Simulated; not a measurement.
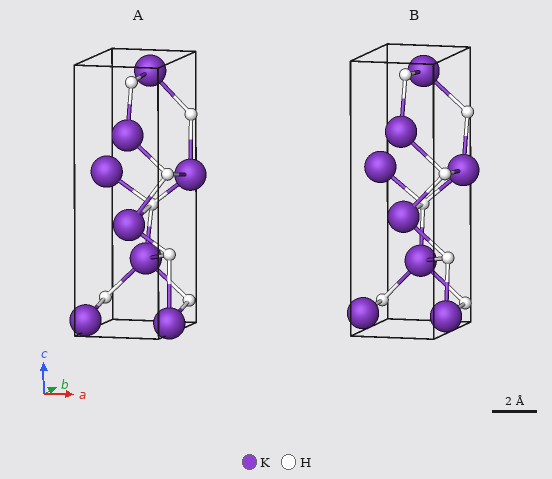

Two geometries of a crystal of KH (a generated structure, set up in P1) (coarse preliminary run), drawn at one scale. One is the start of a relaxation, the other its converged end. Style: ball-and-stick. Shown: the cell of the calculation, slightly off an axis.

Method: DFT PBE, scalar-relativistic, plane waves, PAW. (plane-wave cutoff 420 eV; k-point mesh 4 × 2 × 1; occupations gaussian; smearing width 0.1 eV; no spin polarisation; cell and atoms relaxed; force threshold 0.025 eV/Å; at most 60 steps)

> Which geometry has the lower energy?

Structure B is the relaxed one. The energy falls by 0.573 eV per cell of the calculation in 3 accepted moves (4 points after the start). Largest force component: 0.89 eV/Å at the start, 0.012 eV/Å at the end. The pressure goes from 0.50 to −0.02 GPa. The SCF was repeated once at an unchanged geometry on a basis and grid sized afresh for the cell, which shifted the energy by 0.6 meV per cell of the calculation at most. The atom that moves furthest relative to the cell is a K atom (0.40 Å along [0 2 1]). Largest moves by element: K 0.40 Å, H 0.33 Å. The drawn cell changes as follows: a 4.052 → 4.025 Å (−0.7 %), b 5.811 → 5.808 Å (−0.1 %), c 12.702 → 12.882 Å (+1.4 %), α 90.4° → 90.0°, γ 89.0° → 89.9°; the volume changes by +0.7 %. Some distances before and after: H–K 2.321 → 2.811 Å, H–K 3.193 → 2.714 Å, K–K 3.522 → 3.955 Å, K–K 3.931 → 3.534 Å. Among the angles between lasting bonds that change: H–K–H 110.4° → 91.0°, K–H–K 110.4° → 91.0°, H–K–H 112.4° → 96.6°. The space group stays P1 (No. 1). The run took 8.7 s on 4 threads of Arm Neoverse V1, with other jobs on the host, peak memory 0.52 GiB.
